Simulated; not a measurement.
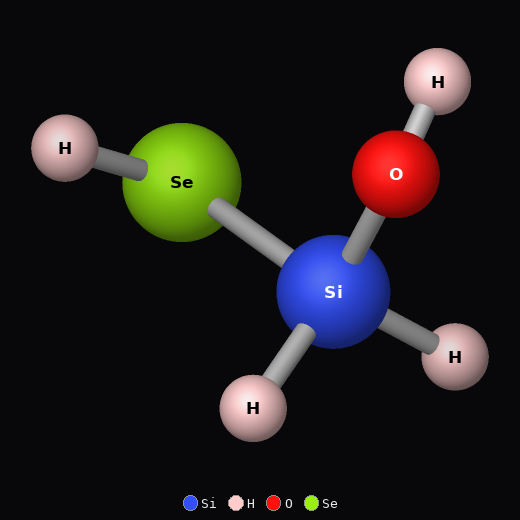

The geometry was computed by an optimisation with PBE0-D4/def2-TZVP. Method: RKS r2SCAN-D4/def2-TZVPP.

**Estimate the dispersion correction.**

−3.0 kJ/mol.

A run of the r2SCAN-D4/def2-TZVPP calculation behind this (7 atoms in its input) took 2.7 s of wall time on 4 threads of Arm Neoverse V1. The host was shared, and the program was a development build.
